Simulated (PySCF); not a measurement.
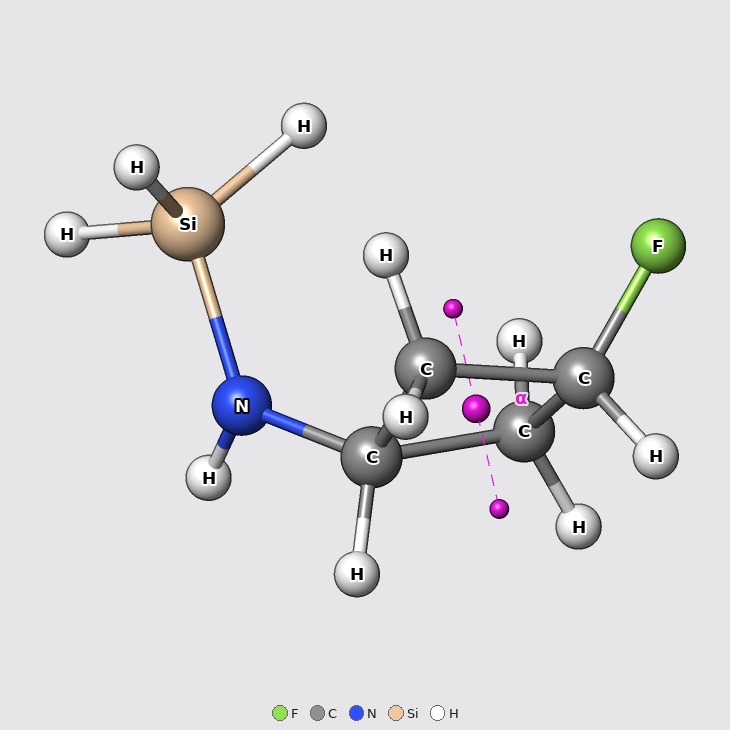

The small points mark where nucleus-independent chemical shifts (NICS) were computed: at the centre of each lettered ring and 1 Å above and below it. The computed structure is the end point of a GFN2-xTB optimisation. No frequency run is at hand to confirm it as a minimum. Level of theory: GIAO PBE0/pcSseg-1 NMR shielding, non-relativistic, gas phase (PySCF 2.14.0).

Give NICS(0), NICS(1) and the out-of-plane component NICS(1)zz for each ring (means of the two sides).

```csv
ring,members,NICS(0),NICS(1),NICS(1)zz
α,C4,−2.5,−2.1,1.0
```

Values in ppm.

The geometry is semi-empirical. Around Si such bond lengths and angles can be off by a tenth of an ångström or more and by several degrees, and values that hang on the shape move with them.

Run time: the PBE0/pcSseg-1 NMR shielding run behind this (17 atoms in its input) needed 28 s (wall time) on one thread of Arm Neoverse V2, with a peak memory of 0.81 GiB. The host was shared, so the time is rough.
